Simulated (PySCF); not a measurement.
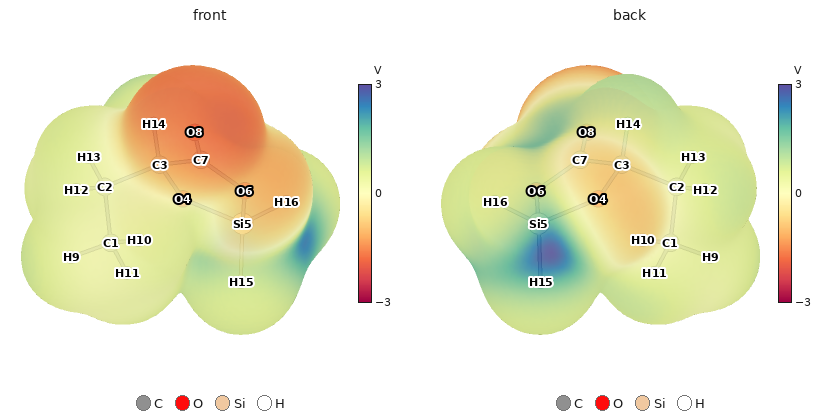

C4H8O3Si. The molecular electrostatic potential painted on the density surface at 0.002 e/bohr³, seen from the front and from behind; red is negative and blue positive.

Geometry: GFN2-xTB.

Level of theory: CAM-B3LYP/def2-SVPD, SCF density, gas phase in PySCF 2.14.0.

Input

```
{"job": {"kind": "uv", "xc": "CAM-B3LYP", "basis": "def2-SVPD", "nstates": 8, "ntriplets": 3}, "charge": 0, "multiplicity": 1}
C     -1.584559    -0.294653    -0.781876
C     -1.307061     0.530907     0.468248
C      0.182808     0.560726     0.820951
O      0.956388     1.152243    -0.190815
Si     2.055114     0.128689    -0.824809
O      1.678916    -1.142566     0.180250
C      0.704048    -0.860715     1.035615
O      0.292781    -1.626804     1.854609
H     -2.650142    -0.297101    -0.997632
H     -1.261362    -1.323501    -0.638192
H     -1.059859     0.122262    -1.639082
H     -1.647492     1.557073     0.319462
H     -1.835327     0.105464     1.323055
H      0.330800     1.127917     1.748500
H      1.729451    -0.275638    -2.179773
H      3.407899     0.544641    -0.509922
```

Launched as:

```sh
OMP_NUM_THREADS=1 python probes_run.py task.json out
```

Q: Where is the surface potential most negative and most positive?

A: The most negative region (about −1.8 V) lies over O8, the most positive (about +2.5 V) over Si5. O8 is a likely acceptor of a hydrogen bond.

Run time: the TDDFT CAM-B3LYP/def2-SVPD run behind this (16 atoms in its input) took 2.1 min on one thread of Arm Neoverse N1, with a peak memory of 1.1 GiB. The host was shared with other jobs.
